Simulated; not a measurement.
**C₈H₁₈O: single-point calculation**

- system: C₈H₁₈O
- method: RKS wB97X-V/aug-cc-pVTZ

The geometry comes from this level: PBE0-D4/def2-TZVP.

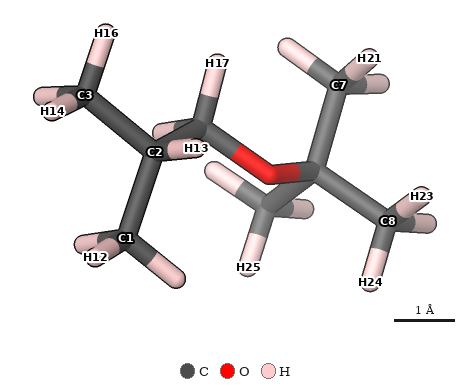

*The structure as given in the input (stick view, seen at a tilt; atoms are numbered from 1 in the order of the input).*

The input
```yaml
crystal:
  periodic: [true, true, true]
  atoms:
    - {symbol: C, position_ang: [0.129971, -2.162978, -1.537076]}
    - {symbol: C, position_ang: [-1.020889, -1.688794, -0.664399]}
    - {symbol: C, position_ang: [-2.354990, -1.818391, -1.382401]}
    - {symbol: C, position_ang: [-0.814963, -0.254362, -0.213645]}
    - {symbol: O, position_ang: [0.347205, -0.188813, 0.570635]}
    - {symbol: C, position_ang: [0.853095, 1.102703, 0.906333]}
    - {symbol: C, position_ang: [-0.211493, 1.954778, 1.586282]}
    - {symbol: C, position_ang: [1.985493, 0.809683, 1.875089]}
    - {symbol: C, position_ang: [1.396999, 1.805555, -0.332649]}
    - {symbol: H, position_ang: [0.179362, -1.575662, -2.460396]}
    - {symbol: H, position_ang: [1.083031, -2.057124, -1.017578]}
    - {symbol: H, position_ang: [0.004387, -3.211871, -1.817240]}
    - {symbol: H, position_ang: [-1.047489, -2.306238, 0.241861]}
    - {symbol: H, position_ang: [-2.534561, -2.851160, -1.689685]}
    - {symbol: H, position_ang: [-2.374361, -1.199101, -2.285129]}
    - {symbol: H, position_ang: [-3.188246, -1.508473, -0.746057]}
    - {symbol: H, position_ang: [-1.692241, 0.078260, 0.359124]}
    - {symbol: H, position_ang: [-0.737869, 0.391362, -1.101588]}
    - {symbol: H, position_ang: [-1.016819, 2.223673, 0.899402]}
    - {symbol: H, position_ang: [0.230679, 2.882551, 1.955569]}
    - {symbol: H, position_ang: [-0.642828, 1.418768, 2.434947]}
    - {symbol: H, position_ang: [2.474141, 1.733139, 2.192330]}
    - {symbol: H, position_ang: [1.602092, 0.294094, 2.757726]}
    - {symbol: H, position_ang: [2.728662, 0.166703, 1.399382]}
    - {symbol: H, position_ang: [2.130295, 1.170191, -0.833797]}
    - {symbol: H, position_ang: [0.606101, 2.049956, -1.044685]}
    - {symbol: H, position_ang: [1.885255, 2.741596, -0.052343]}
basis:
  gaussian: {orbitals: aug-cc-pVTZ}
hamiltonian: {xc: {name: wB97X-V}}
scf: {lower_state_search: full}
output: {forces: true}
```

Run on 4 CPU threads, shared host.

Run as:
```bash
dft run in.yaml --threads 4 --pin off --events-out ev --progress --plain --max-ram 41984MiB --backend cuda --devices 0, --max-vram 37GiB
```

Log
```
Error: YAML parse error: error: line 2 column 3: crystal: missing field `lattice` (a structure is typed as `lattice` and `atoms`, a molecule's as `atoms` in Å alone, or read from a run's directory, `checkpoint`)
 --> <input>:2:3
  |
1 | crystal:
2 |   periodic: [true, true, true]
  |   ^ crystal: missing field `lattice` (a structure is typed as `lattice` and `atoms`, a molecule's as `atoms` in Å alone, or read from a run's directory, `checkpoint`)
3 |   atoms:
4 |     - {symbol: C, position_ang: [0.129971, -2.162978, -1.537076]}
  |
```

Outcome

- outcome: refused by the program

A setting was made wrong on purpose: periodic. The program refused the input: “YAML parse error: error: line 2 column 3: crystal: missing field `lattice` (a structure is typed as `lattice` and `atoms`, a molecule's as `atoms` in Å alone, or read from a run's directory, `checkpoint`) --> <input>:2:3 | 1 | crystal: 2 | periodic: [true, true, true] | ^ crystal: missing field `lattice` (a structure …”

Time and hardware: the run behind this (27 atoms in its input) lasted 0.05 s of wall time on one NVIDIA H100 GPU, with 4 threads of AMD EPYC 7R13. The machine and GPU were shared, so the time is rough. The program was a development build.
